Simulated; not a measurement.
# Frequency calculation, with input and output: CH$_{6}$GeO

System: CH$_{6}$GeO.
Method: RHF/def2-SVP.

It belongs to a series of runs on one base structure; here: vibrations at the highest image of the band. Figures and captions count atoms from 1; the log counts them from 0 in places.

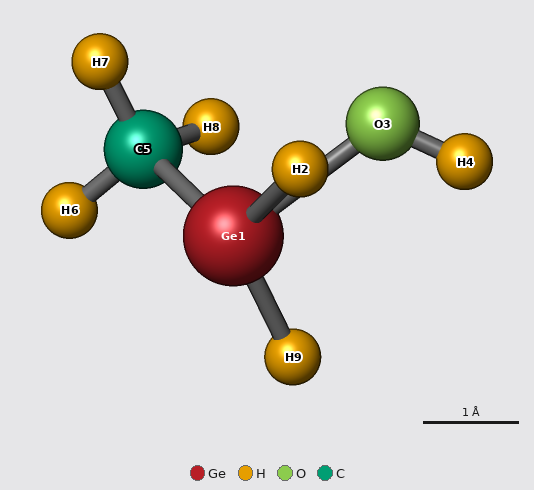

*The structure as given in the input (ball-and-stick view, seen at a tilt; atoms are numbered from 1 in the order of the input). Sticks mark near contacts.*

Bond lengths as drawn: C–Ge 1.96 Å, C–H 1.09 Å, Ge–H 1.55 to 1.63 Å, Ge–O 2.00 Å and H–O 0.95 Å.

Input:
```yaml
crystal:
  periodic: [false, false, false]
  atoms:
    - { symbol: Ge, position_ang: [-0.304698, -0.065125, 0.358294] }
    - { symbol: H, position_ang: [0.866107, -0.157241, 1.487867] }
    - { symbol: O, position_ang: [1.689319, 0.102231, 0.454131] }
    - { symbol: H, position_ang: [2.213091, -0.637455, 0.170724] }
    - { symbol: C, position_ang: [-0.877723, 1.545679, -0.598364] }
    - { symbol: H, position_ang: [-1.932502, 1.476877, -0.870212] }
    - { symbol: H, position_ang: [-0.728312, 2.433822, 0.014036] }
    - { symbol: H, position_ang: [-0.289757, 1.643005, -1.513685] }
    - { symbol: H, position_ang: [-0.537626, -1.253494, -0.605393] }
basis:
  gaussian: { orbitals: def2-SVP }
hamiltonian:
  xc: hf
phonons: {}
```

Run as:
```bash
dft run input.yaml --threads 1 --pin off --max-ram 2048MiB --backend cpu --events-out ev --progress --plain --runs-dir out
```

Output:
```
Engine: dft, x86_64-unknown-linux-gnu
Functional definition: HF
  exchange = exact_x
  correlation = 0
970 factors; integrals over basis functions are off by at most 3.5e-4 eV
mean field evaluation 1: about -59620.3671 eV, gradient 3.8e1 eV
mean field evaluation 2: about -59620.4053 eV, gradient 3.8e1 eV
mean field evaluation 4: about -59623.6007 eV, gradient 3.7e0 eV
mean field evaluation 8: about -59623.6580 eV, gradient 1.2e-3 eV
mean field -59623.65800777 eV, -2191.1290174188 hartree, gradient 2.1e-5 eV, S^2 0.000000; 0 other end points of the search recorded, 0 dependent functions left out
the calculation of the forces begins
reference -59623.65800777 eV, -2191.1290174188 hartree; 26, 26 occupied and 64, 64 virtual orbitals, 970 factors
these checks for a lower state are left out or cut short: stability, starts, cluster_reference, orbital_swaps, neighbouring_geometries, increment
970 factors; integrals over basis functions are off by at most 3.5e-4 eV
mean field evaluation 16: about -59623.6580 eV, gradient 1.4e-6 eV
mean field -59623.65800365 eV, -2191.1290172670 hartree, gradient 1.6e-6 eV, S^2 0.000000; 0 other end points of the search recorded, 0 dependent functions left out
[... from here on the field's lines of each further geometry are left out, up to the last ...]
the calculation of the forces begins
reference -59623.65799112 eV, -2191.1290168069 hartree; 26, 26 occupied and 64, 64 virtual orbitals, 970 factors
these checks for a lower state are left out or cut short: stability, starts, cluster_reference, orbital_swaps, neighbouring_geometries, increment
970 factors; integrals over basis functions are off by at most 3.5e-4 eV
mean field -59623.65797709 eV, -2191.1290162913 hartree, gradient 2.4e-6 eV, S^2 0.000000; 0 other end points of the search recorded, 0 dependent functions left out
the calculation of the forces begins
reference -59623.65797709 eV, -2191.1290162913 hartree; 26, 26 occupied and 64, 64 virtual orbitals, 970 factors
WARN: phonons: modes at or below zero, which the zero-point energy, F, S and C_V leave out: 1, the lowest at -2000.59 cm⁻¹. A minimum has none, and a first-order saddle one
Total energy: -59623.65800777 eV, -2191.1290174188 hartree
Atom 0 at    -0.304698    -0.065125     0.358294 Å, force     0.013417    -0.017076     0.007451 eV/Å
Atom 1 at     0.866107    -0.157241     1.487867 Å, force    -0.009839    -0.005925    -0.004975 eV/Å
Atom 2 at     1.689319     0.102231     0.454131 Å, force    -0.014139     0.021025    -0.000048 eV/Å
Atom 3 at     2.213091    -0.637455     0.170724 Å, force     0.004276    -0.019310     0.000677 eV/Å
Atom 4 at    -0.877723     1.545679    -0.598364 Å, force     0.042211     0.020984    -0.012709 eV/Å
Atom 5 at    -1.932502     1.476877    -0.870212 Å, force    -0.018960    -0.006133     0.004434 eV/Å
Atom 6 at    -0.728312     2.433822     0.014036 Å, force    -0.006860     0.007638    -0.003671 eV/Å
Atom 7 at    -0.289757     1.643005    -1.513685 Å, force    -0.016621     0.000801     0.006026 eV/Å
Atom 8 at    -0.537626    -1.253494    -0.605393 Å, force     0.006517    -0.002004     0.002814 eV/Å
Dipole moment:    -0.090489    -0.171794    -0.132440 e Å
Vibrations: -2000.59 103.87 170.93 350.07 478.47 598.25 623.85 653.50 791.28 834.15 949.26 1045.32 1375.79 1548.48 1559.45 1991.09 2168.43 3177.02 3272.64 3295.22 4120.72 cm⁻¹, zero-point energy 1.804454 eV
```

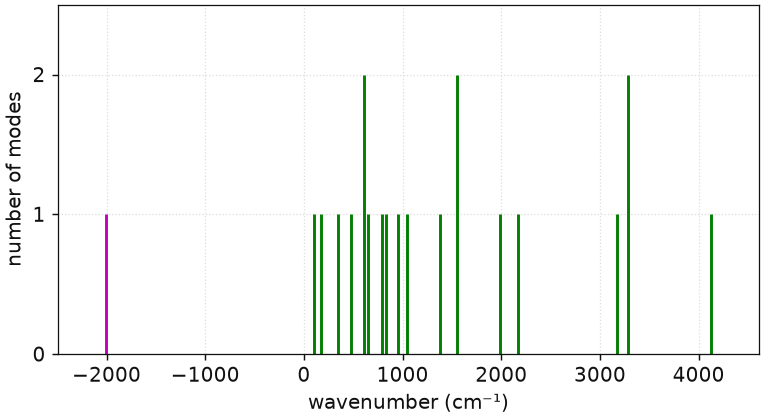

*Harmonic vibrational wavenumbers from the force constants; neighbouring modes closer than 28 cm⁻¹ are counted in one stick, and imaginary ones are drawn at negative wavenumbers.*

21 modes from 2001i to 4121 cm⁻¹, 1 imaginary beyond 8i (2001i cm⁻¹): a first-order saddle point, if the geometry is stationary.

Key numbers:

- outcome: converged
- total energy: −59623.6580 eV
- mean-field energy: −59623.6580 eV
- largest force (length of the vector): 0.049 eV/Å
- hardware: 1 thread of Intel Xeon (Granite Rapids), 32 GiB of memory available, shared host
- wall time: 48 s
- peak memory: 0.18 GiB
